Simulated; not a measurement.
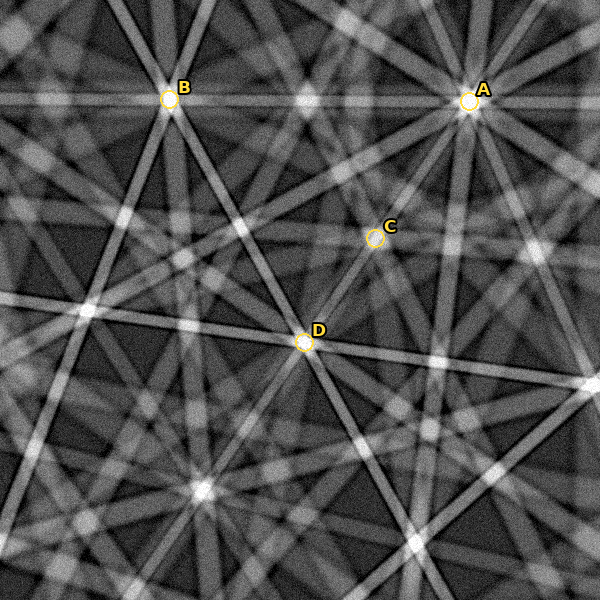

Simulated Kikuchi (electron backscatter) pattern at 30 kV: kinematic bands of width 2θ(Bragg) in gnomonic projection, seen from the camera side; the frame spans ±31° from its centre. Crystal: Ba, space group P6_3/mmc (No. 194), a = 4.52 Å, c = 7.48 Å (hexagonal axes). Structure: the input geometry of an electronic-structure calculation (not necessarily at equilibrium); the starting structure was generated, so it need not be a known form of this composition.

Pole A is [001] and pole B is [0-11].

**Index the poles C and D.**

C is [102], 16.8° from A and 26.6° from B. D is [101], 31.1° from A and 29.9° from B.

**Which band joins B and D, and how wide is it?**

It comes from the planes common to both zones. The strongest order is 1 -1 -1 with d = 3.466 Å, so the band is 2θ = 1.2° wide (λ = 0.0698 Å).

Time and hardware: the r2SCAN single point behind this (2 atoms in its input) took 57 s on 2 threads (processor not recorded). The program was a development build.
